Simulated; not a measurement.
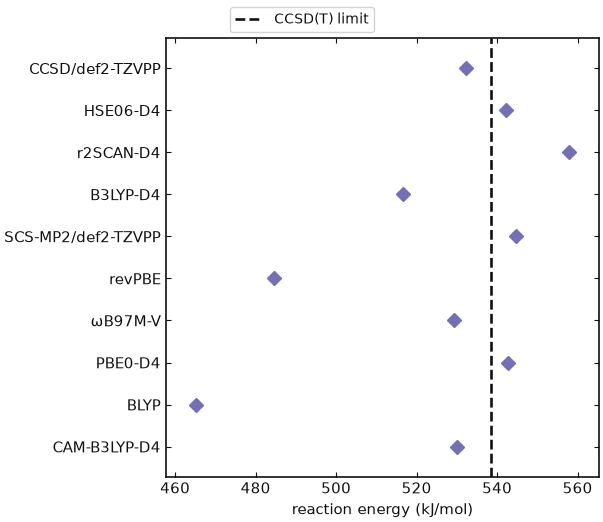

Electronic reaction energy of CH₃BrClFSi (C[Si](F)(Cl)Br) → BrCl (ClBr) + CH₃FSi (C[Si]F) [singlet] (SMILES in brackets) at several levels (functionals in def2-TZVPP unless a basis is named), isolated molecules at PBE0-D4 triple-zeta geometries, minima by their frequencies, no zero-point or thermal terms. The line is frozen-core CCSD(T) at the basis limit (MP2 extrapolated from triple and quadruple zeta, plus CCSD(T) less MP2 in a smaller set). No dispersion term is added to revPBE and BLYP. The distance of CCSD/def2-TZVPP and SCS-MP2/def2-TZVPP to the limit includes basis error. The limit lies 5.6 kJ/mol from CCSD(T)/def2-TZVPP, so the line itself is uncertain by a part of that.

Question: What range do the values span, the line included?

Answer: From 465.1 kJ/mol (BLYP) to 558.0 kJ/mol (r2SCAN-D4).

Question: Give the values.

Answer:
| level | kJ/mol | less CCSD(T) limit |
| --- | --- | --- |
| CCSD/def2-TZVPP | 532.3 | −6.1 |
| HSE06-D4 | 542.2 | 3.8 |
| r2SCAN-D4 | 558.0 | 19.6 |
| B3LYP-D4 | 516.6 | −21.9 |
| SCS-MP2/def2-TZVPP | 544.6 | 6.2 |
| revPBE | 484.5 | −53.9 |
| ωB97M-V | 529.4 | −9.0 |
| PBE0-D4 | 542.7 | 4.3 |
| BLYP | 465.1 | −73.3 |
| CAM-B3LYP-D4 | 530.0 | −8.4 |
| CCSD(T) limit | 538.4 | 0.0 |

Caveats: no scalar relativity up to krypton; outer-core shells are correlated without core-valence functions, which makes the correlated values less sure.
